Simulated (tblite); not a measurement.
# Geometry relaxation of C4H10O3Si3 (part 1 of 2)

C4H10O3Si3, computed with GFN2-xTB geometry optimisation, gas phase (tblite 0.8.0).

It belongs to a series of runs on one base structure; here: H on C replaced by OCOCH3.

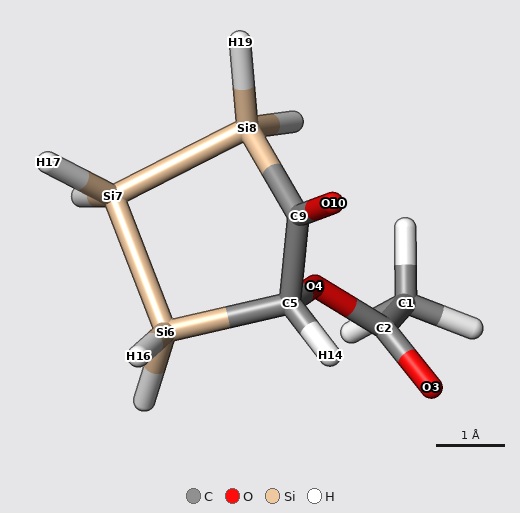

The starting structure (stick view, seen at a tilt; atoms are numbered from 1 in the order of the input). Bond lengths as drawn: C–C 1.50 Å, C–H 1.09 to 1.11 Å, C–O 1.24 to 1.42 Å, C–Si 1.86 to 1.90 Å, H–Si 1.45 to 1.47 Å and Si–Si 2.25 Å.

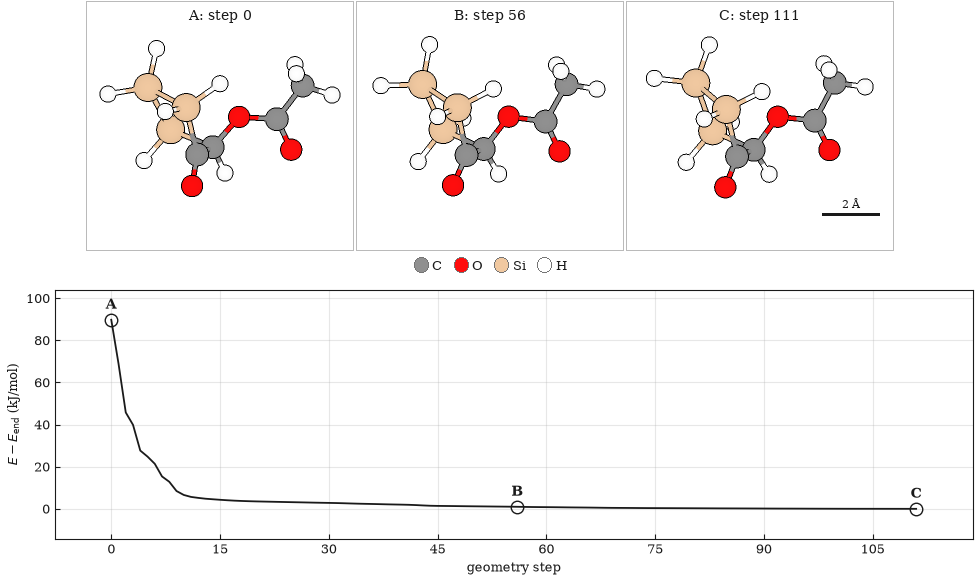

Frames of the relaxation (ball-and-stick view, seen at a tilt) above the curves, on which the letters mark them (steps are counted from 0).

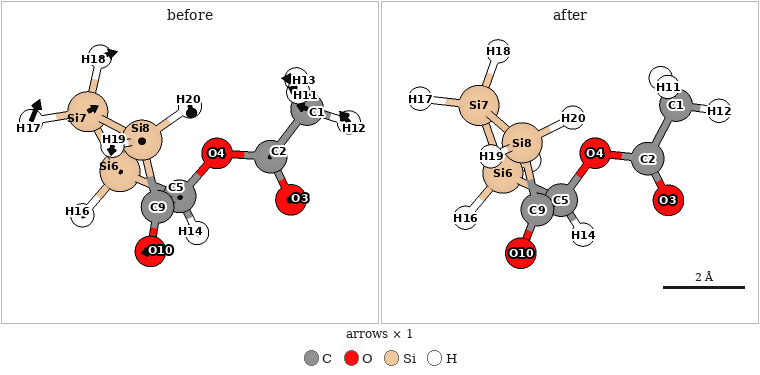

Before (left) and after (right) the relaxation, at one scale (ball-and-stick view, seen at a tilt). The black arrows give the displacements, at true length. The atom that moves furthest after the best rigid fit is H17 (0.63 Å). By element the largest moves are H 0.63 Å, Si 0.32 Å, C 0.32 Å, O 0.28 Å. Distances before and after: Si6–Si7 2.251 → 2.341 Å, C2–O3 1.277 → 1.200 Å, Si8–C9 1.861 → 1.929 Å, C5–Si6 1.899 → 1.943 Å. Among the angles that change: H17–Si7–H18 113.9° → 103.6°, Si7–Si6–H15 111.8° → 121.6°, C1–C2–O4 120.0° → 110.4°. Over 111 geometry steps the energy falls by 89.8 kJ/mol. The largest force component goes from 4.9 to 0.008 eV/Å. (Atoms are counted from 1 in the order of the input.)

The input and output of the run follow.

## The input
```
{"job": {"kind": "relax", "xc": "GFN2-xTB", "basis": "xTB"}, "charge": 0, "multiplicity": 1}
C      3.174000     0.336800    -0.046800
C      2.053600    -0.631300    -0.313700
O      2.347400    -1.813900    -0.694800
O      0.753300    -0.245300    -0.121000
C     -0.371800    -1.088100    -0.316200
Si    -1.578000    -0.235200    -1.509800
Si    -2.157400     1.476400    -0.166900
Si    -1.159100     0.601700     1.655400
C     -1.081100    -1.138500     0.999500
O     -1.546100    -2.143700     1.560600
H      2.963100     0.852000     0.915300
H      4.109000    -0.213500     0.020700
H      3.146700     1.062400    -0.892700
H     -0.114500    -2.093500    -0.664800
H     -0.881200     0.225800    -2.703500
H     -2.703000    -1.102300    -1.813200
H     -3.597700     1.573500    -0.016800
H     -1.523800     2.718600    -0.582400
H     -2.011100     0.703100     2.845800
H      0.172500     1.165800     1.842300
```

The first line tells a small driver script what to run in tblite; the rest is the geometry in Å.

Launch command:
```bash
OMP_NUM_THREADS=1 python <driver script> task.json out
```

## Log
```
step      E/eV     max force
  0    -843.04039    5.015
  1    -843.25639    5.400
  2    -843.49681    0.899
  3    -843.55763    0.614
  4    -843.68434    1.034
  5    -843.71394    0.791
  6    -843.74936    0.638
  7    -843.81166    0.451
  8    -843.83793    0.503
  9    -843.88343    0.448
 10    -843.90277    0.240
 11    -843.91243    0.194
 12    -843.91722    0.155
 13    -843.92127    0.134
 14    -843.92397    0.122
 15    -843.92654    0.130
 16    -843.92884    0.117
 17    -843.93083    0.111
 18    -843.93236    0.091
 19    -843.93356    0.067
 20    -843.93452    0.065
 21    -843.93533    0.069
 22    -843.93607    0.062
 23    -843.93684    0.055
 24    -843.93761    0.069
 25    -843.93835    0.069
 26    -843.93907    0.073
 27    -843.93983    0.079
 28    -843.94060    0.061
 29    -843.94127    0.057
 30    -843.94187    0.058
 31    -843.94258    0.066
 32    -843.94353    0.077
 33    -843.94465    0.101
 34    -843.94567    0.096
 35    -843.94646    0.073
 36    -843.94719    0.071
 37    -843.94804    0.074
 38    -843.94894    0.083
 39    -843.94969    0.068
 40    -843.95035    0.066
 41    -843.95121    0.078
 42    -843.95258    0.098
 43    -843.95437    0.127
 44    -843.95588    0.103
 45    -843.95663    0.049
 46    -843.95699    0.044
 47    -843.95736    0.055
 48    -843.95782    0.057
 49    -843.95827    0.058
 50    -843.95866    0.056
 51    -843.95902    0.045
 52    -843.95940    0.051
 53    -843.95979    0.054
 54    -843.96015    0.050
 55    -843.96053    0.065
 56    -843.96100    0.082
 57    -843.96160    0.081
 58    -843.96212    0.064
 59    -843.96248    0.047
 60    -843.96274    0.048
 61    -843.96306    0.066
 62    -843.96347    0.063
 63    -843.96391    0.063
 64    -843.96426    0.052
 65    -843.96455    0.035
 66    -843.96491    0.053
 67    -843.96538    0.072
 68    -843.96590    0.062
 69    -843.96628    0.036
 70    -843.96649    0.037
 71    -843.96666    0.036
 72    -843.96690    0.048
 73    -843.96719    0.045
 74    -843.96742    0.031
 75    -843.96755    0.022
 76    -843.96765    0.026
 77    -843.96777    0.024
 78    -843.96792    0.032
 79    -843.96807    0.030
 80    -843.96821    0.029
 81    -843.96835    0.031
 82    -843.96851    0.031
 83    -843.96868    0.029
 84    -843.96883    0.026
 85    -843.96894    0.026
 86    -843.96905    0.029
 87    -843.96916    0.024
 88    -843.96929    0.027
 89    -843.96942    0.031
 90    -843.96957    0.032
 91    -843.96973    0.039
 92    -843.96985    0.027
 93    -843.96993    0.020
 94    -843.97001    0.019
 95    -843.97011    0.029
 96    -843.97024    0.035
 97    -843.97036    0.027
 98    -843.97046    0.030
 99    -843.97054    0.028
100    -843.97063    0.021
101    -843.97072    0.023
102    -843.97078    0.017
103    -843.97081    0.011
104    -843.97084    0.012
105    -843.97087    0.015
106    -843.97090    0.017
107    -843.97094    0.023
108    -843.97098    0.017
109    -843.97101    0.011
110    -843.97104    0.011
111    -843.97106    0.009
```

## Trajectory as extended XYZ (Å, eV, eV/Å), 24 of the 112 frames kept, from step=0 to step=111
```
20
Properties=species:S:1:pos:R:3:forces:R:3 step=0 energy=-843.04039
C     3.1740    0.3368   -0.0468   -1.3530   0.8460   0.2190
C     2.0536   -0.6313   -0.3137    0.1540  -4.8750  -1.1670
O     2.3474   -1.8139   -0.6948   -1.4320   3.9960   1.1840
O     0.7533   -0.2453   -0.1210    1.7830   0.6420  -0.3620
C    -0.3718   -1.0881   -0.3162    0.1250  -1.4770   0.0000
Si   -1.5780   -0.2352   -1.5098   -0.2440   0.0850  -1.0700
Si   -2.1574    1.4764   -0.1669   -0.3160   0.7690  -0.0820
Si   -1.1591    0.6017    1.6554   -0.0490   1.0540   1.5060
C    -1.0811   -1.1385    0.9995   -0.2620  -2.2890   1.3820
O    -1.5461   -2.1437    1.5606    0.6890   1.7230  -1.4770
H     2.9631    0.8520    0.9153    0.2420  -0.0940  -0.6950
H     4.1090   -0.2135    0.0207   -0.1680   0.1400  -0.2130
H     3.1467    1.0624   -0.8927    0.3430  -0.3670   0.7460
H    -0.1145   -2.0935   -0.6648    0.3980   0.0700   0.0630
H    -0.8812    0.2258   -2.7035    0.1760  -0.3010  -0.1540
H    -2.7030   -1.1023   -1.8132    0.0680  -0.3170  -0.1330
H    -3.5977    1.5735   -0.0168   -0.2470   0.3120  -0.0750
H    -1.5238    2.7186   -0.5824   -0.1990   0.3290  -0.0630
H    -2.0111    0.7031    2.8458    0.2750  -0.1840   0.0710
H     0.1725    1.1658    1.8423    0.0180  -0.0620   0.3210
20
Properties=species:S:1:pos:R:3:forces:R:3 step=5 energy=-843.71394
C     3.0984    0.3256   -0.0392    0.1160   0.0890  -0.0170
C     2.0416   -0.7126   -0.3208   -0.2970   0.4870  -0.0940
O     2.2862   -1.8181   -0.7000    0.1110  -0.6340  -0.1050
O     0.7976   -0.2357   -0.1721   -0.2120   0.0070  -0.1530
C    -0.3420   -1.1252   -0.3086   -0.0110   0.0850  -0.0520
Si   -1.5846   -0.2290   -1.5537    0.1410  -0.1090   0.1970
Si   -2.1705    1.5195   -0.1609    0.0300  -0.0350   0.0050
Si   -1.1597    0.6624    1.7314    0.0250  -0.2290  -0.0560
C    -1.0111   -1.1458    1.0478   -0.3260  -0.4520  -0.1320
O    -1.5582   -2.1383    1.4963    0.2920   0.6990  -0.2270
H     2.9573    0.8675    0.8858   -0.3070  -0.0100   0.1570
H     4.0519   -0.1744   -0.0035    0.3100  -0.2770   0.0690
H     3.1639    1.0495   -0.8423   -0.2620   0.1090  -0.2000
H    -0.0430   -2.1221   -0.6648    0.1050   0.2840   0.2000
H    -0.8447    0.1835   -2.7486    0.0430  -0.2870  -0.0120
H    -2.6923   -1.1502   -1.8393    0.2460  -0.0540  -0.1020
H    -3.6323    1.6253   -0.0300    0.0940   0.2460  -0.0820
H    -1.5550    2.7793   -0.5955   -0.2550   0.1160   0.0110
H    -2.0027    0.6811    2.9134    0.1140  -0.0880   0.2710
H     0.1942    1.1685    1.9015    0.0410   0.0520   0.3230
20
Properties=species:S:1:pos:R:3:forces:R:3 step=10 energy=-843.90277
C     3.0807    0.3105   -0.0550   -0.0430  -0.0040  -0.0710
C     2.0225   -0.7219   -0.3708   -0.0010  -0.0600   0.0720
O     2.2382   -1.8620   -0.6879    0.0710   0.1910   0.0690
O     0.7926   -0.2021   -0.2613   -0.0410   0.0970   0.0480
C    -0.3266   -1.1081   -0.3312    0.1620   0.1030   0.1080
Si   -1.5555   -0.2424   -1.5499   -0.1230   0.1470  -0.0450
Si   -2.1589    1.5369   -0.1480    0.0670  -0.0450   0.0470
Si   -1.1484    0.6535    1.7823   -0.0360   0.1490  -0.1150
C    -0.9981   -1.1140    1.0087    0.0510   0.1340   0.0690
O    -1.5670   -2.0856    1.4502   -0.1260  -0.1230   0.0380
H     2.8583    0.8382    0.8749   -0.0100  -0.2150  -0.1070
H     4.0450   -0.1936    0.0031   -0.0960   0.1390   0.0090
H     3.0952    1.0550   -0.8499    0.0530  -0.0580  -0.0250
H     0.0430   -2.0933   -0.6187   -0.1630  -0.0440  -0.0640
H    -0.8052    0.0473   -2.7704    0.0990  -0.0600  -0.0280
H    -2.5988   -1.2070   -1.8910   -0.0150  -0.0820  -0.0050
H    -3.6189    1.7438   -0.0690    0.1020  -0.0390  -0.0080
H    -1.6671    2.8524   -0.5980   -0.0020  -0.0680   0.0330
H    -1.9330    0.6269    3.0236    0.1400  -0.1120  -0.1020
H     0.1968    1.1763    2.0553   -0.0900  -0.0480   0.0780
20
Properties=species:S:1:pos:R:3:forces:R:3 step=14 energy=-843.92397
C     3.0766    0.3113   -0.0665    0.0070   0.0360   0.0090
C     2.0200   -0.7157   -0.3675    0.0230  -0.0040  -0.0340
O     2.2442   -1.8534   -0.6784   -0.0630  -0.0350   0.0240
O     0.7914   -0.1890   -0.2588    0.0200  -0.0610   0.0330
C    -0.3221   -1.0951   -0.3216   -0.1180   0.0010  -0.0310
Si   -1.5629   -0.2323   -1.5533    0.0540  -0.0830  -0.0430
Si   -2.1501    1.5340   -0.1441   -0.0140   0.0440  -0.0670
Si   -1.1510    0.6657    1.7705    0.0470  -0.0280   0.0640
C    -0.9994   -1.1067    1.0137   -0.0180  -0.0100   0.0200
O    -1.5768   -2.0804    1.4473   -0.0140   0.0700  -0.0230
H     2.8452    0.8114    0.8684   -0.0200   0.0560   0.0400
H     4.0409   -0.1821    0.0046    0.0160   0.0200  -0.0460
H     3.0951    1.0523   -0.8606    0.0270   0.0380  -0.0260
H     0.0232   -2.0875   -0.6222   -0.0690   0.0620  -0.0230
H    -0.7897    0.0268   -2.7717    0.0360  -0.0380   0.0300
H    -2.5906   -1.2197   -1.8944    0.0180  -0.0060   0.0150
H    -3.6031    1.7455   -0.0723   -0.0290  -0.0430   0.0180
H    -1.6740    2.8483   -0.5933    0.0690   0.0340  -0.0050
H    -1.9087    0.6055    3.0182    0.0020  -0.0700   0.0060
H     0.1865    1.1719    2.0789    0.0270   0.0150   0.0400
20
Properties=species:S:1:pos:R:3:forces:R:3 step=19 energy=-843.93356
C     3.0721    0.3186   -0.0734   -0.0110  -0.0180  -0.0120
C     2.0180   -0.7168   -0.3701   -0.0470   0.0190   0.0280
O     2.2327   -1.8593   -0.6681    0.0330  -0.0160  -0.0110
O     0.7901   -0.1904   -0.2535   -0.0380   0.0290  -0.0110
C    -0.3342   -1.0848   -0.3208    0.0360  -0.0340   0.0230
Si   -1.5581   -0.2387   -1.5638   -0.0210   0.0570   0.0290
Si   -2.1434    1.5390   -0.1565    0.0280  -0.0060   0.0420
Si   -1.1409    0.6701    1.7775   -0.0180   0.0220  -0.0320
C    -1.0040   -1.0965    1.0166   -0.0230  -0.0080  -0.0440
O    -1.5948   -2.0646    1.4434   -0.0340   0.0260   0.0120
H     2.8323    0.8114    0.8658    0.0250   0.0450  -0.0430
H     4.0401   -0.1674   -0.0070    0.0200  -0.0140   0.0040
H     3.0984    1.0609   -0.8678   -0.0510   0.0170   0.0170
H    -0.0044   -2.0758   -0.6317    0.0120  -0.0400   0.0020
H    -0.7642   -0.0010   -2.7704    0.0310  -0.0130  -0.0250
H    -2.5804   -1.2339   -1.8949   -0.0050   0.0010  -0.0040
H    -3.6015    1.7371   -0.0705    0.0410  -0.0260   0.0000
H    -1.6599    2.8591   -0.5926    0.0250  -0.0260   0.0020
H    -1.8946    0.5688    3.0243   -0.0300  -0.0270   0.0160
H     0.1916    1.1751    2.1106    0.0260   0.0140   0.0070
20
Properties=species:S:1:pos:R:3:forces:R:3 step=24 energy=-843.93761
C     3.0689    0.3209   -0.0784   -0.0180   0.0360   0.0040
C     2.0114   -0.7149   -0.3661    0.0320  -0.0130  -0.0070
O     2.2318   -1.8575   -0.6632   -0.0130   0.0320   0.0180
O     0.7821   -0.1912   -0.2531    0.0200  -0.0170  -0.0040
C    -0.3388   -1.0905   -0.3207    0.0020   0.0110  -0.0120
Si   -1.5565   -0.2320   -1.5652    0.0260  -0.0290  -0.0160
Si   -2.1310    1.5418   -0.1499    0.0290  -0.0210  -0.0100
Si   -1.1372    0.6741    1.7802    0.0310  -0.0430   0.0440
C    -1.0131   -1.0923    1.0110    0.0080   0.0080   0.0320
O    -1.6165   -2.0497    1.4444   -0.0430  -0.0090  -0.0140
H     2.8370    0.8277    0.8546    0.0070  -0.0080   0.0270
H     4.0401   -0.1636   -0.0137   -0.0600   0.0250  -0.0240
H     3.0834    1.0677   -0.8688   -0.0110  -0.0290  -0.0440
H    -0.0116   -2.0821   -0.6344    0.0180  -0.0040   0.0250
H    -0.7478   -0.0164   -2.7707   -0.0170  -0.0030   0.0250
H    -2.5761   -1.2336   -1.8945    0.0040   0.0400  -0.0050
H    -3.5889    1.7227   -0.0688    0.0000   0.0110   0.0000
H    -1.6416    2.8552   -0.5922    0.0140   0.0150  -0.0050
H    -1.8974    0.5453    3.0242    0.0030   0.0080  -0.0290
H     0.1966    1.1792    2.1222   -0.0330  -0.0100  -0.0060
20
Properties=species:S:1:pos:R:3:forces:R:3 step=29 energy=-843.94127
C     3.0564    0.3344   -0.0845    0.0140  -0.0130  -0.0190
C     2.0074   -0.7110   -0.3616   -0.0150   0.0150   0.0110
O     2.2333   -1.8534   -0.6530    0.0150  -0.0120   0.0160
O     0.7765   -0.1937   -0.2533   -0.0140   0.0030   0.0340
C    -0.3401   -1.0972   -0.3170   -0.0050  -0.0220   0.0290
Si   -1.5459   -0.2323   -1.5659    0.0050  -0.0160   0.0160
Si   -2.1079    1.5393   -0.1450   -0.0110   0.0190  -0.0200
Si   -1.1273    0.6645    1.7905   -0.0200   0.0200  -0.0250
C    -1.0186   -1.0928    1.0122   -0.0190  -0.0420  -0.0040
O    -1.6552   -2.0341    1.4354   -0.0020  -0.0250  -0.0380
H     2.8417    0.8430    0.8522   -0.0350   0.0040  -0.0370
H     4.0248   -0.1515   -0.0298    0.0540   0.0120  -0.0150
H     3.0603    1.0667   -0.8882   -0.0120   0.0220   0.0070
H    -0.0100   -2.0895   -0.6247    0.0090  -0.0010   0.0140
H    -0.7330   -0.0337   -2.7681    0.0150   0.0130  -0.0140
H    -2.5738   -1.2201   -1.8986   -0.0340   0.0010  -0.0120
H    -3.5687    1.7138   -0.0680    0.0300   0.0210  -0.0010
H    -1.6192    2.8535   -0.5920    0.0010  -0.0140   0.0130
H    -1.9023    0.5237    3.0202   -0.0150   0.0160   0.0260
H     0.1964    1.1809    2.1362    0.0380  -0.0030   0.0190
20
Properties=species:S:1:pos:R:3:forces:R:3 step=34 energy=-843.94567
C     3.0481    0.3488   -0.1013   -0.0070   0.0190  -0.0140
C     2.0032   -0.7055   -0.3512    0.0260  -0.0440  -0.0090
O     2.2385   -1.8493   -0.6307   -0.0270  -0.0240   0.0070
O     0.7684   -0.1989   -0.2345    0.0270  -0.0300   0.0220
C    -0.3402   -1.1123   -0.3022    0.0030   0.0130  -0.0240
Si   -1.5309   -0.2435   -1.5642   -0.0230   0.0160  -0.0250
Si   -2.0798    1.5366   -0.1492    0.0250  -0.0280   0.0350
Si   -1.1204    0.6563    1.7981   -0.0010  -0.0310   0.0130
C    -1.0363   -1.1068    1.0155   -0.0220   0.0320  -0.0100
O    -1.7070   -2.0374    1.4087    0.0050   0.0010   0.0220
H     2.8324    0.8624    0.8318    0.0200   0.0200  -0.0070
H     4.0250   -0.1252   -0.0588   -0.0200   0.0400   0.0010
H     3.0280    1.0746   -0.9103    0.0050   0.0280  -0.0030
H    -0.0005   -2.1025   -0.6041    0.0030  -0.0110   0.0010
H    -0.7127   -0.0449   -2.7656    0.0040  -0.0110   0.0270
H    -2.5880   -1.1977   -1.9086    0.0190  -0.0060   0.0080
H    -3.5364    1.7175   -0.0677   -0.0270   0.0290  -0.0070
H    -1.5883    2.8500   -0.5871    0.0220   0.0200  -0.0060
H    -1.9138    0.5131    3.0206    0.0330   0.0370  -0.0280
H     0.2057    1.1753    2.1575   -0.0660  -0.0700  -0.0050
20
Properties=species:S:1:pos:R:3:forces:R:3 step=39 energy=-843.94969
C     3.0370    0.3660   -0.1220    0.0000  -0.0020   0.0090
C     2.0040   -0.7100   -0.3428   -0.0050   0.0270   0.0080
O     2.2400   -1.8569   -0.6085    0.0440   0.0320   0.0010
O     0.7674   -0.2117   -0.2104   -0.0170  -0.0030  -0.0280
C    -0.3409   -1.1240   -0.2941   -0.0200  -0.0140  -0.0010
Si   -1.5228   -0.2471   -1.5653    0.0240   0.0010   0.0220
Si   -2.0527    1.5345   -0.1446   -0.0410   0.0480  -0.0260
Si   -1.1201    0.6395    1.8024   -0.0310   0.0200   0.0000
C    -1.0586   -1.1157    1.0116    0.0130  -0.0250   0.0130
O    -1.7507   -2.0366    1.3909    0.0110  -0.0010  -0.0010
H     2.8290    0.8866    0.8093   -0.0060  -0.0020   0.0020
H     4.0229   -0.0870   -0.0853    0.0070   0.0030  -0.0140
H     2.9986    1.0913   -0.9321   -0.0290  -0.0350  -0.0140
H     0.0056   -2.1153   -0.5855   -0.0250   0.0020  -0.0230
H    -0.6896   -0.0599   -2.7568    0.0050  -0.0070   0.0030
H    -2.5943   -1.1831   -1.9155    0.0370  -0.0130   0.0120
H    -3.5100    1.7318   -0.0705    0.0040   0.0200  -0.0070
H    -1.5532    2.8476   -0.5820    0.0210  -0.0170   0.0080
H    -1.9168    0.5159    3.0194   -0.0340   0.0100   0.0360
H     0.2000    1.1448    2.1787    0.0420  -0.0420   0.0020
20
Properties=species:S:1:pos:R:3:forces:R:3 step=43 energy=-843.95437
C     3.0211    0.3875   -0.1432    0.0250   0.0250   0.0040
C     2.0037   -0.7097   -0.3299    0.0310  -0.0100  -0.0210
O     2.2594   -1.8557   -0.5824   -0.0190   0.0430   0.0140
O     0.7614   -0.2273   -0.1942    0.0110   0.0010  -0.0170
C    -0.3440   -1.1424   -0.2834    0.0020   0.0140   0.0230
Si   -1.5065   -0.2474   -1.5581   -0.0060  -0.0130  -0.0400
Si   -2.0335    1.5450   -0.1465    0.0690  -0.0970   0.0450
Si   -1.1321    0.6241    1.8087    0.0440   0.0330   0.0760
C    -1.0802   -1.1312    1.0100   -0.0260   0.0710   0.0630
O    -1.7976   -2.0391    1.3729    0.0170  -0.0540  -0.0080
H     2.8248    0.9173    0.7848   -0.0230   0.0140   0.0090
H     4.0196   -0.0383   -0.1229   -0.0140  -0.0400  -0.0070
H     2.9512    1.0974   -0.9645   -0.0430  -0.0110  -0.0060
H     0.0028   -2.1327   -0.5737   -0.0150  -0.0210  -0.0340
H    -0.6598   -0.0804   -2.7447   -0.0060   0.0050   0.0190
H    -2.5845   -1.1727   -1.9181    0.0310  -0.0070   0.0140
H    -3.4831    1.7621   -0.0782   -0.0740   0.0380  -0.0190
H    -1.4999    2.8424   -0.5742    0.0360   0.0590  -0.0180
H    -1.9339    0.5279    3.0316    0.0090  -0.0070  -0.0690
H     0.2058    1.0839    2.2029   -0.0520  -0.0450  -0.0290
```

The GFN2-xTB geometry optimisation behind this (20 atoms in its input) took 1.3 s on one thread of Arm Neoverse V1, with a peak memory of 0.18 GiB. The host was shared with other jobs, which can slow a run.
